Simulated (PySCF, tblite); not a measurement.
# C₃H₆O₂: Lewis adducts, NMR shifts

Wanted: Lewis adducts, NMR shifts for C₃H₆O₂ (`CCOC=O`).

Programs: tblite 0.8.0 and PySCF 2.14.0, with routines of our own; each step states its level. All values are computed. Atoms count from 0.

## Step 1: The starting structure

11 atoms, charge 0, multiplicity 1; geometry from: start built from the parent or by distance geometry.

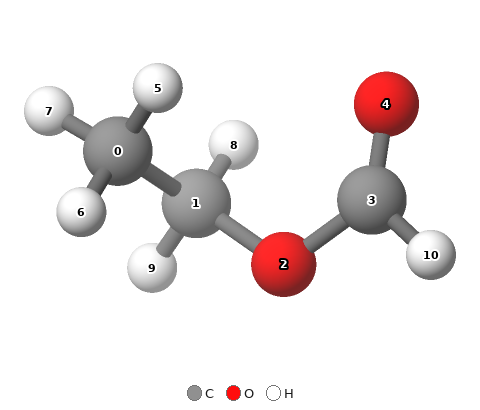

The starting geometry (carbon grey, oxygen red, hydrogen white).

## Step 2: Relaxing the molecule with GFN2-xTB

The job: settings as JSON, then the geometry in Å.

```
{"job": {"kind": "relax", "xc": "GFN2-xTB", "basis": "xTB"}, "charge": 0, "multiplicity": 1}
C     -1.208500     0.608200    -0.016500
C     -0.442700    -0.660500     0.127100
O      0.844900    -0.405200     0.785500
C      1.835500    -0.032300    -0.071500
O      1.778400     0.062700    -1.253000
H     -0.711500     1.318900    -0.671400
H     -1.355000     1.115700     0.945400
H     -2.198900     0.419200    -0.434100
H     -0.285100    -1.185200    -0.812000
H     -0.985700    -1.361000     0.809400
H      2.739500     0.124800     0.539200
```

Launch:

```sh
$ OMP_NUM_THREADS=1 python redox_run.py task.json out
```

The driver reads the jobs from task.json and runs them one after another.

Log:

```text
step      E/eV     max force
  0    -479.12910    1.805
  1    -479.20396    1.267
  2    -479.21501    0.773
  3    -479.22322    0.239
  4    -479.22683    0.195
  5    -479.23076    0.196
  6    -479.23201    0.109
  7    -479.23276    0.071
  8    -479.23320    0.067
  9    -479.23349    0.053
 10    -479.23361    0.028
 11    -479.23368    0.026
 12    -479.23377    0.035
 13    -479.23385    0.032
 14    -479.23391    0.020
 15    -479.23394    0.013
 16    -479.23395    0.010
```

Along the way:

| step | energy from step 0 (eV) | largest force (eV/Å) |
| --- | --- | --- |
| 0 | 0.0000 | 1.8051 |
| 1 | -0.0749 | 1.2672 |
| 2 | -0.0859 | 0.7734 |
| 3 | -0.0941 | 0.2388 |
| 4 | -0.0977 | 0.1953 |
| 5 | -0.1017 | 0.1961 |
| 6 | -0.1029 | 0.1091 |
| 7 | -0.1037 | 0.0711 |
| 8 | -0.1041 | 0.0669 |
| 9 | -0.1044 | 0.0532 |
| 10 | -0.1045 | 0.0279 |
| 11 | -0.1046 | 0.0255 |
| 12 | -0.1047 | 0.0348 |
| 13 | -0.1048 | 0.0317 |
| 14 | -0.1048 | 0.0202 |
| 15 | -0.1048 | 0.0126 |
| 16 | -0.1048 | 0.0098 |

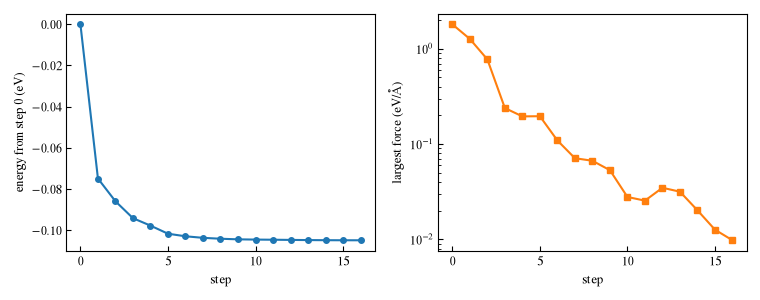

Energy and largest force along the relaxation.

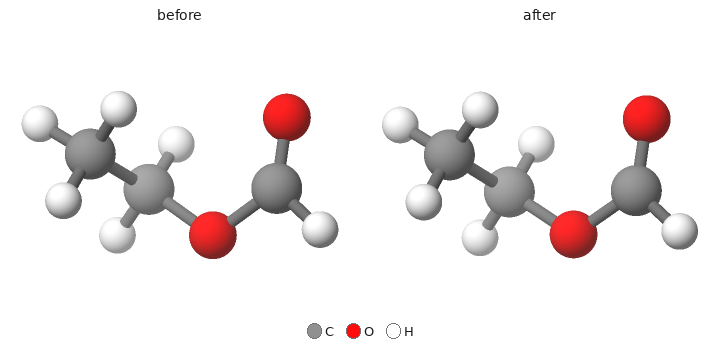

Before and after, at one scale.

Distances of close pairs at the start and the end, largest changes first:

| bond | before (Å) | after (Å) | change (Å) |
| --- | --- | --- | --- |
| O2–C3 | 1.362 | 1.319 | -0.043 |
| C1–O2 | 1.469 | 1.434 | -0.034 |
| C0–C1 | 1.489 | 1.521 | +0.033 |
| C1–H9 | 1.119 | 1.092 | -0.027 |
| C0–H6 | 1.097 | 1.087 | -0.010 |
| C3–O4 | 1.187 | 1.195 | +0.009 |
| C1–H8 | 1.087 | 1.095 | +0.008 |
| C0–H7 | 1.091 | 1.086 | -0.005 |

The final coordinates are the input of the step that follows.

## Step 3: Infrared spectrum with GFN2-xTB

The job: settings as JSON, then the geometry in Å.

```
{"job": {"kind": "ir", "xc": "GFN2-xTB", "basis": "xTB"}, "charge": 0, "multiplicity": 1}
C     -1.226190     0.626880    -0.016500
C     -0.438916    -0.664621     0.147988
O      0.839803    -0.414559     0.747536
C      1.820036    -0.053075    -0.057650
O      1.771738     0.066881    -1.245875
H     -0.697120     1.300256    -0.686592
H     -1.354938     1.114721     0.946571
H     -2.202354     0.406964    -0.438495
H     -0.284996    -1.142635    -0.824856
H     -0.943074    -1.354129     0.827653
H      2.726858     0.118659     0.548292
```

Log:

```text
mode    cm-1     km/mol
  1      58.0      1.87
  2     202.7      2.05
  3     258.3      8.74
  4     303.4     13.60
  5     467.7     18.19
  6     724.7     15.24
  7     829.9     10.53
  8     888.6      9.94
  9     942.4     11.37
 10    1043.4     13.20
 11    1099.2      8.04
 12    1138.6    118.81
 13    1177.7    144.25
 14    1255.4     10.05
 15    1320.6      2.12
 16    1356.5     31.37
 17    1399.6      7.64
 18    1438.4      1.39
 19    1478.6      6.18
 20    1488.0      4.29
 21    1790.3    485.76
 22    2821.9    102.74
 23    2947.6     15.15
 24    2984.9     16.44
 25    3047.1     20.84
 26    3049.0     14.07
 27    3057.0     21.31
ZPE 230.695  H(298)-E 248.343  G(298)-E 155.081 kJ/mol  S 312.80 J/(mol K)
```

The strongest bands and the atoms that carry them (share of the mass-weighted mode):

| cm⁻¹ | km/mol | atoms |
| --- | --- | --- |
| 468 | 18.2 | O2 43 %, C0 13 % |
| 1139 | 118.8 | C1 21 %, C3 19 %, O2 19 %, H9 11 % |
| 1178 | 144.2 | O2 34 %, C3 16 %, C1 12 % |
| 1356 | 31.4 | H10 84 % |
| 1790 | 485.8 | C3 60 %, O4 38 % |
| 2822 | 102.7 | H10 94 % |
| 3047 | 20.8 | H6 91 % |
| 3057 | 21.3 | H7 91 % |

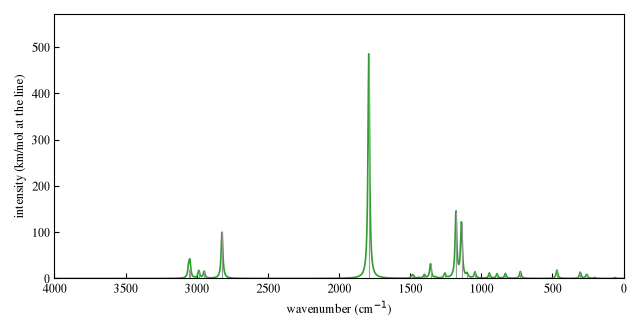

The infrared spectrum from these modes, unscaled. Lines are broadened to a width of 14 cm⁻¹ (Lorentzian).

## Step 4: Geometry optimisation at PBE0-D3(BJ)/ma-def2-SVP

Settings changed since step 3:

```diff
@@ -1,2 +1,2 @@
-{"job": {"kind": "ir", "xc": "GFN2-xTB", "basis": "xTB"}, "charge": 0, "multiplicity": 1}
+{"job": {"xc": "PBE0", "basis": "ma-def2-SVP", "d3": "d3bj", "grid": 1, "kind": "geom"}, "charge": 0, "multiplicity": 1}
 C     -1.226190     0.626880    -0.016500
```

Log:

```text
step   0  E = -267.89688448  max force = 0.011730
step   1  E = -267.89762118  max force = 0.003546
step   2  E = -267.89765040  max force = 0.000602
step   3  E = -267.89765069  max force = 0.000343
optimisation converged
```

Run time: 18 s. Hardware: 1 thread of Intel Xeon Platinum 8259CL at 2.50GHz, shared host; peak memory 0.47 GiB.

Step by step:

| step | energy from step 0 (eV) | largest force component (eV/Å) |
| --- | --- | --- |
| 0 | 0.0000 | 0.6032 |
| 1 | -0.0200 | 0.1823 |
| 2 | -0.0208 | 0.0310 |
| 3 | -0.0208 | 0.0176 |

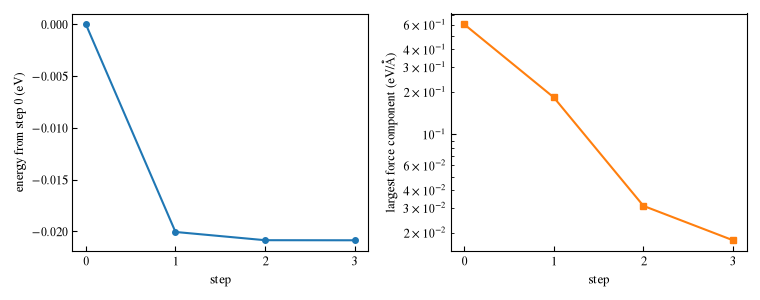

Energy and force, step by step.

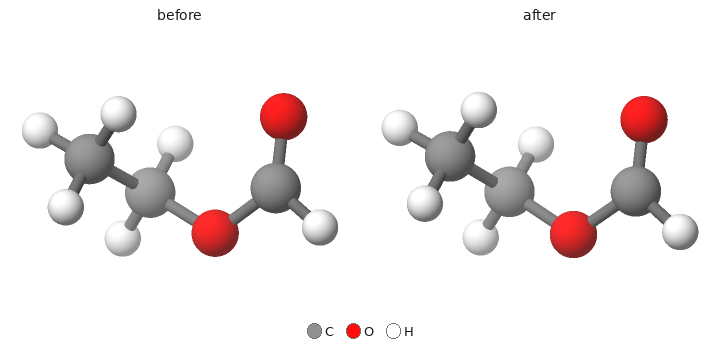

The geometry before (left) and after (right).

Distances of close pairs at the start and the end, largest changes first:

| bond | before (Å) | after (Å) | change (Å) |
| --- | --- | --- | --- |
| C0–H7 | 1.086 | 1.100 | +0.014 |
| C0–H6 | 1.087 | 1.100 | +0.013 |
| C0–H5 | 1.087 | 1.099 | +0.012 |
| C0–C1 | 1.521 | 1.511 | -0.010 |
| O2–C3 | 1.319 | 1.328 | +0.009 |
| C1–H9 | 1.092 | 1.098 | +0.007 |
| C1–H8 | 1.095 | 1.100 | +0.006 |
| C3–H10 | 1.104 | 1.109 | +0.005 |

The end geometry stands in the next job.

| at the end point | value |
| --- | --- |
| point group (found at 0.08 Å tolerance) | C1 |
| rotational constants (GHz, main isotopes) | 10.213, 3.792, 3.199 |
| dipole moment (D) | 2.05 |

## Step 5: Harmonic vibrations (C₃H₆O₂): PBE0-D3(BJ)/ma-def2-SVP

The job: settings as JSON, then the geometry in Å.

```
{"job": {"xc": "PBE0", "basis": "ma-def2-SVP", "d3": "d3bj", "grid": 2, "kind": "hessian"}, "charge": 0, "multiplicity": 1}
C     -1.218401     0.628687    -0.057621
C     -0.445473    -0.654922     0.140714
O      0.819177    -0.420667     0.774737
C      1.834388    -0.060562    -0.001748
O      1.796653     0.081006    -1.192772
H     -0.697862     1.301545    -0.753508
H     -1.366591     1.150397     0.899228
H     -2.208661     0.402508    -0.480926
H     -0.271594    -1.165908    -0.818215
H     -0.972061    -1.339752     0.818882
H      2.740467     0.087784     0.620812
```

Log:

```text
coarse grid: 9152 points
cycle   1  E = -267.7203504688  dE =  6.407e-01  |g| = 7.993e-01  |ddm| = 3.389e+00
cycle   2  E = -267.4095788829  dE =  3.108e-01  |g| = 1.501e+00  |ddm| = 2.349e+00
cycle   3  E = -267.8361031859  dE = -4.265e-01  |g| = 2.425e-01  |ddm| = 1.776e+00
cycle   4  E = -267.8467349601  dE = -1.063e-02  |g| = 7.645e-02  |ddm| = 2.651e-01
cycle   5  E = -267.8477499409  dE = -1.015e-03  |g| = 1.613e-02  |ddm| = 6.057e-02
cycle   6  E = -267.8478062631  dE = -5.632e-05  |g| = 4.239e-03  |ddm| = 1.683e-02
cycle   7  E = -267.8478103226  dE = -4.059e-06  |g| = 6.880e-04  |ddm| = 5.203e-03
final grid: 88272 points
cycle   8  E = -267.8976489738  dE = -1.108e-05  |g| = 1.152e-02  |ddm| = 3.077e-02
cycle   9  E = -267.8976159817  dE =  3.299e-05  |g| = 1.760e-02  |ddm| = 2.320e-02
cycle  10  E = -267.8976744914  dE = -5.851e-05  |g| = 1.990e-03  |ddm| = 1.495e-02
cycle  11  E = -267.8976752639  dE = -7.725e-07  |g| = 3.419e-04  |ddm| = 1.900e-03
cycle  12  E = -267.8976752849  dE = -2.092e-08  |g| = 1.168e-04  |ddm| = 3.703e-04
cycle  13  E = -267.8976752878  dE = -2.946e-09  |g| = 1.539e-05  |ddm| = 1.263e-04
cycle  14  E = -267.8976752878  dE = -5.150e-11  |g| = 5.146e-06  |ddm| = 2.394e-05
converged SCF energy = -267.8976752878

mode    cm-1
  1      84.8
  2     223.1
  3     264.8
  4     329.3
  5     472.7
  6     760.0
  7     826.9
  8     869.9
  9    1043.3
 10    1047.9
 11    1121.9
 12    1177.3
 13    1255.7
 14    1333.5
 15    1374.7
 16    1396.5
 17    1417.9
 18    1458.0
 19    1468.1
 20    1480.1
 21    1855.3
 22    3067.6
 23    3074.9
 24    3098.1
 25    3160.6
 26    3166.6
 27    3182.2
ZPE 239.324  H(298)-E 256.524  G(298)-E 164.136 kJ/mol  S 309.87 J/(mol K)
```

It took 3 min on 1 thread of Intel Xeon Platinum 8259CL at 2.50GHz, shared host; peak memory 1.7 GiB.

Zero-point energy 239.32 kJ/mol (xTB gave 230.69).

## Step 6: Single point (C3H6O2): wB97X-D3(BJ)/ma-def2-TZVP

Geometry: PBE0-D3(BJ)/ma-def2-SVP.

Settings changed since step 5:

```diff
@@ -1,2 +1,2 @@
-{"job": {"xc": "PBE0", "basis": "ma-def2-SVP", "d3": "d3bj", "grid": 2, "kind": "hessian"}, "charge": 0, "multiplicity": 1}
+{"job": {"kind": "sp", "xc": "wB97X", "basis": "ma-def2-TZVP", "d3": "d3bj", "grid": 2}, "charge": 0, "multiplicity": 1}
 C     -1.218401     0.628687    -0.057621
```

Log:

```text
coarse grid: 9152 points
cycle   1  E = -268.4236963331  dE =  8.140e-01  |g| = 9.025e-01  |ddm| = 2.260e+00
cycle   2  E = -268.3562164358  dE =  6.748e-02  |g| = 1.163e+00  |ddm| = 1.203e+00
cycle   3  E = -268.5786027860  dE = -2.224e-01  |g| = 1.186e-01  |ddm| = 6.578e-01
cycle   4  E = -268.5804821883  dE = -1.879e-03  |g| = 6.199e-02  |ddm| = 8.460e-02
cycle   5  E = -268.5811370398  dE = -6.549e-04  |g| = 8.845e-03  |ddm| = 4.221e-02
cycle   6  E = -268.5811589454  dE = -2.191e-05  |g| = 3.163e-03  |ddm| = 1.262e-02
cycle   7  E = -268.5811623868  dE = -3.441e-06  |g| = 8.849e-04  |ddm| = 4.862e-03
final grid: 88272 points
cycle   8  E = -268.5774217995  dE = -4.148e-05  |g| = 6.195e-03  |ddm| = 3.639e-02
cycle   9  E = -268.5774213688  dE =  4.307e-07  |g| = 6.467e-03  |ddm| = 6.370e-03
cycle  10  E = -268.5774278052  dE = -6.436e-06  |g| = 3.656e-04  |ddm| = 2.954e-03
cycle  11  E = -268.5774278272  dE = -2.197e-08  |g| = 2.321e-04  |ddm| = 4.526e-04
cycle  12  E = -268.5774278375  dE = -1.027e-08  |g| = 6.464e-05  |ddm| = 1.946e-04
cycle  13  E = -268.5774278383  dE = -8.583e-10  |g| = 2.663e-05  |ddm| = 5.953e-05
converged SCF energy = -268.5774278383
```

It took 9.6 s on 1 thread of Intel Xeon Platinum 8259CL at 2.50GHz, shared host; peak memory 0.93 GiB.

## Step 7: Optimising the geometry with GFN2-xTB

This step treats C3H7O2−, `CCOC[O-]`.

The job: settings as JSON, then the geometry in Å.

```
{"job": {"kind": "relax", "xc": "GFN2-xTB", "basis": "xTB"}, "charge": -1, "multiplicity": 1}
C     -1.202200     0.622600    -0.062900
C     -0.456200    -0.646300     0.117700
O      0.836600    -0.428300     0.777900
C      1.831900    -0.045900    -0.022300
O      1.793400     0.077200    -1.181400
H     -0.708900     1.299800    -0.762300
H     -1.366200     1.156200     0.888200
H     -2.197200     0.411500    -0.475900
H     -0.262600    -1.172700    -0.819400
H     -0.981400    -1.342400     0.824200
H      2.733600     0.083800     0.613900
H      1.438200     0.959600     0.101500
```

Log:

```text
step      E/eV     max force
  0    -493.92946   15.283
  1    -496.46235    5.864
  2    -497.13781    3.093
  3    -497.58145    1.862
  4    -497.65995    0.937
  5    -497.73009    0.423
  6    -497.73978    0.341
  7    -497.75178    0.282
  8    -497.75800    0.273
  9    -497.76589    0.342
 10    -497.77114    0.290
 11    -497.77493    0.162
 12    -497.77703    0.116
 13    -497.77859    0.122
 14    -497.78024    0.162
 15    -497.78225    0.166
 16    -497.78411    0.112
 17    -497.78547    0.089
 18    -497.78648    0.084
 19    -497.78743    0.105
 20    -497.78845    0.102
 21    -497.78959    0.087
 22    -497.79103    0.117
 23    -497.79299    0.156
 24    -497.79529    0.171
 25    -497.79744    0.143
 26    -497.79922    0.105
 27    -497.80053    0.100
 28    -497.80170    0.115
 29    -497.80286    0.110
 30    -497.80390    0.119
 31    -497.80495    0.120
 32    -497.80624    0.126
 33    -497.80776    0.109
 34    -497.80933    0.113
 35    -497.81093    0.102
 36    -497.81271    0.129
 37    -497.81475    0.158
 38    -497.81676    0.131
 39    -497.81824    0.120
 40    -497.81928    0.110
 41    -497.82004    0.183
 42    -497.82133    0.122
 43    -497.82269    0.088
 44    -497.82418    0.068
 45    -497.82466    0.076
 46    -497.82530    0.065
 47    -497.82577    0.047
 48    -497.82620    0.047
 49    -497.82647    0.049
 50    -497.82665    0.046
 51    -497.82677    0.035
 52    -497.82689    0.027
 53    -497.82700    0.030
 54    -497.82713    0.033
 55    -497.82721    0.024
 56    -497.82727    0.019
 57    -497.82732    0.019
 58    -497.82737    0.020
 59    -497.82741    0.019
 60    -497.82745    0.017
 61    -497.82750    0.016
 62    -497.82757    0.030
 63    -497.82767    0.044
 64    -497.82783    0.045
 65    -497.82805    0.038
 66    -497.82838    0.047
 67    -497.82880    0.054
 68    -497.82928    0.082
 69    -497.82978    0.077
 70    -497.83006    0.040
 71    -497.83022    0.032
 72    -497.83032    0.039
 73    -497.83040    0.027
 74    -497.83045    0.012
 75    -497.83046    0.017
 76    -497.83047    0.009
```

The steps of the relaxation: (not every step is listed)

| step | energy from step 0 (eV) | largest force (eV/Å) |
| --- | --- | --- |
| 0 | 0.0000 | 15.2834 |
| 1 | -2.5329 | 5.8643 |
| 2 | -3.2083 | 3.0927 |
| 3 | -3.6520 | 1.8624 |
| 4 | -3.7305 | 0.9374 |
| 5 | -3.8006 | 0.4234 |
| 6 | -3.8103 | 0.3406 |
| 7 | -3.8223 | 0.2824 |
| 8 | -3.8285 | 0.2734 |
| 14 | -3.8508 | 0.1617 |
| 20 | -3.8590 | 0.1021 |
| 26 | -3.8698 | 0.1053 |
| 32 | -3.8768 | 0.1256 |
| 38 | -3.8873 | 0.1310 |
| 44 | -3.8947 | 0.0677 |
| 50 | -3.8972 | 0.0461 |
| 56 | -3.8978 | 0.0185 |
| 62 | -3.8981 | 0.0298 |
| 68 | -3.8998 | 0.0819 |
| 71 | -3.9008 | 0.0323 |
| 72 | -3.9009 | 0.0388 |
| 73 | -3.9009 | 0.0270 |
| 74 | -3.9010 | 0.0117 |
| 75 | -3.9010 | 0.0173 |
| 76 | -3.9010 | 0.0094 |

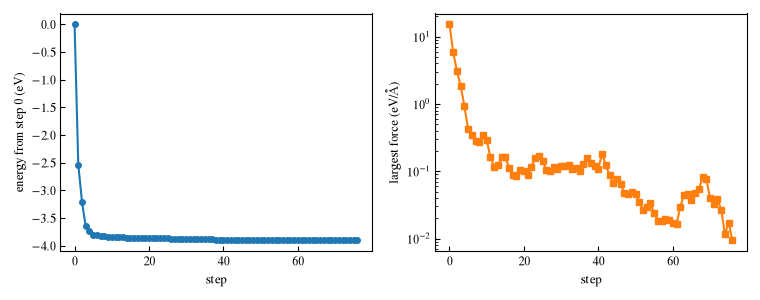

Energy and force, step by step.

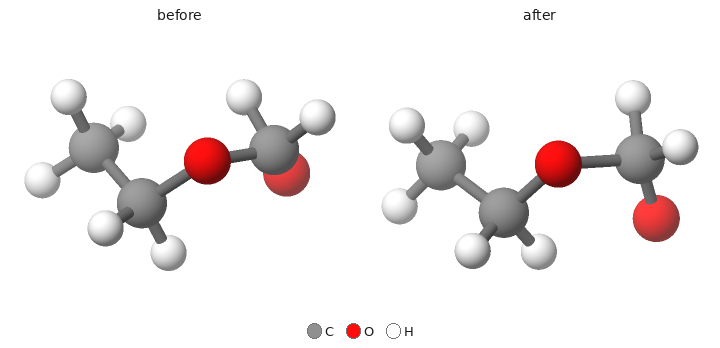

Before and after, at one scale.

Distances of close pairs at the start and the end, largest changes first:

| bond | before (Å) | after (Å) | change (Å) |
| --- | --- | --- | --- |
| O2–C3 | 1.333 | 1.554 | +0.221 |
| C3–O4 | 1.166 | 1.264 | +0.098 |
| C1–O2 | 1.468 | 1.383 | -0.085 |
| C3–H11 | 1.087 | 1.146 | +0.059 |
| C0–C1 | 1.483 | 1.536 | +0.053 |
| C3–H10 | 1.111 | 1.134 | +0.023 |
| C1–H9 | 1.122 | 1.104 | -0.018 |
| C1–H8 | 1.092 | 1.107 | +0.015 |

The final coordinates are the input of the step that follows.

(Continued in part 2 of 4.)
